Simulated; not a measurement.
FH₅Si₂

```xyz
8

Si   -1.1538    0.1736    0.0111
Si    1.1782   -0.1495    0.0109
F    -1.8559   -0.9496   -0.9673
H    -1.5118    1.5396   -0.5095
H    -1.7232    0.0128    1.3950
H     1.5241   -1.5195    0.5279
H     1.8068    0.8842    0.9095
H     1.7356    0.0083   -1.3776
```

All numbers below come from an electronic-structure code, DFT PBE, Gaussian basis def2-SVP.

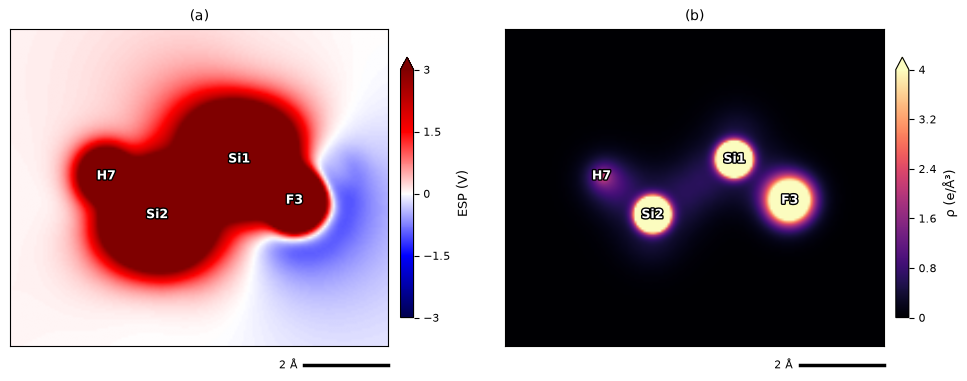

Figure 1. (a) electrostatic potential; (b) total electron density on the plane of atoms Si1, Si2 and H7.

What do the fields say about this system?

Atoms in the plane: Si, F and H. Si–F (1.65 Å): ρ is about 0.96 e/Å³ halfway. Si–Si (2.35 Å): the density is about 0.64 e/Å³ at the midpoint. Si–H (1.51 Å): ρ at the midpoint is about 0.74 e/Å³. In this plane, outside the dense part of the molecule, the potential is most negative (−1.0 V) near F3.

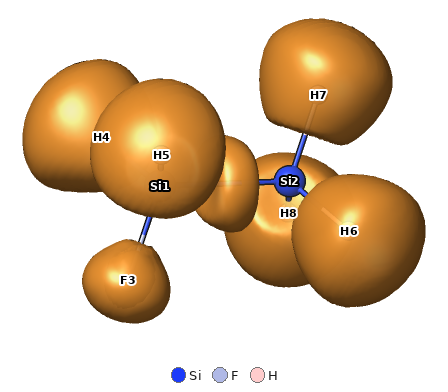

Figure 2. Isosurface of the electron localisation function at 0.8 (orange), seen at a tilt. Only the valence region is drawn (cores and ρ < 0.01 e/Å³ removed).

Identify the bonds, lone pairs and shells in this picture.

The surface consists of one region between bonded Si–Si atoms (shared pairs), five regions around hydrogen nuclei and one region wrapped around F (its lone pairs, merged into a ring or cap). Profiles from the grid: Si–F (1.65 Å): the ELF peaks at about 0.85 in the valence shell of F, 0.6 Å from its nucleus, and is about 0.50 at the midpoint. Si–Si (2.35 Å): the ELF peaks at about 1 between the atoms (a covalent bond).

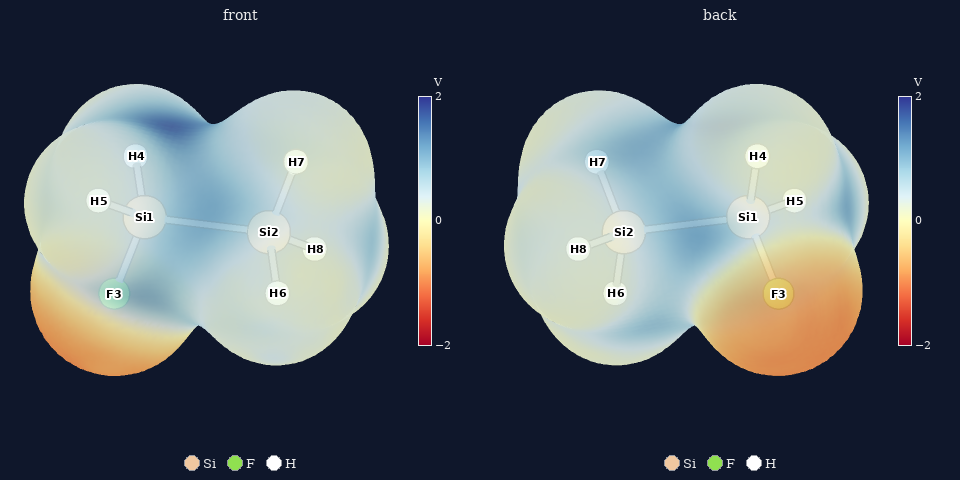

Figure 3. The molecular electrostatic potential painted on the density surface at 0.002 e/bohr³, seen from the front and from behind; the colour scale runs from red (negative) to blue (positive).

Where is the surface potential most negative and most positive?

The most negative region (about −0.9 V, or −21 kcal/mol for a unit charge) lies over F3, the most positive (about +1.6 V, or +37 kcal/mol for a unit charge) over Si1.

The PBE relaxation behind this (8 atoms in its input) took 3.5 s of wall time on 4 threads of Arm Neoverse V2, with a peak memory of 0.14 GiB. Launch command: `dft run input.yaml --threads 4 --pin off --max-ram 10240MiB --backend cpu --events-out ev --progress --plain --runs-dir out`. The host was shared, and the program was a development build.
